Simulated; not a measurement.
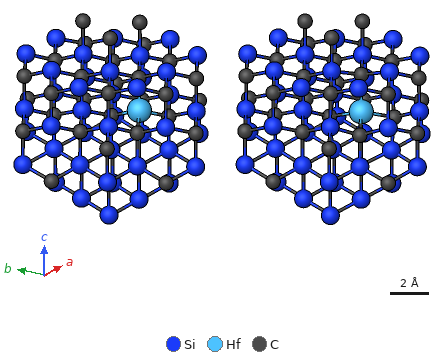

Two geometries of a defect cell of composition Si95HfC96 (cell charge −1), drawn at one scale. One is the start of a relaxation, the other its converged end. The picture is a ball-and-stick view of the atoms within 5.8 Å of the atom that moves most (axes of the cell of the calculation (origin shifted)), seen from a free direction.

Theory: DFT, PBEsol, PAW, plane waves. Settings: plane-wave cutoff 420 eV; k-point mesh 1 × 1 × 1; mesh shifted by (0.25, 0.25, 0.25); collinear spin; atoms relaxed in a fixed cell; force threshold 0.03 eV/Å; at most 80 steps.

Question: Which of the two is the end point?

Answer: The right one is the relaxed one. A C atom moves most: 0.24 Å along [0 2 −1]. By element the largest moves are C 0.24 Å, Hf 0.08 Å, Si 0.07 Å. The cell doesn't change. Near-neighbour distances that change, for instance: C–Hf 1.843 → 2.108 Å, C–Hf 1.885 → 2.099 Å, C–Hf 1.924 → 2.095 Å, C–Hf 3.165 → 3.049 Å. Bond angles that change, for instance: Si–C–Hf 110.0° → 102.5°, Si–C–Hf 109.6° → 102.5°, C–Si–C 110.8° → 103.9°. After 5 geometry steps the energy has fallen by 5.604 eV per cell of the calculation. Largest force component: 8.5 eV/Å at the start, 0.013 eV/Å at the end.

Limits of the set-up: the cell is charged, on a uniform background, and energies carry no finite-size correction.

Run time: the PBEsol relaxation behind this (192 atoms in its input) took 13 s on one NVIDIA GB200 GPU, with 8 threads of Arm Neoverse V2. Launch command: `dft run in.yaml --threads 8 --pin off --max-ram 118750MiB --runs-dir r --events-out ev --progress --plain --backend cuda --devices 0, --max-vram 170GiB`. The host was shared with other jobs. The program was a development build.
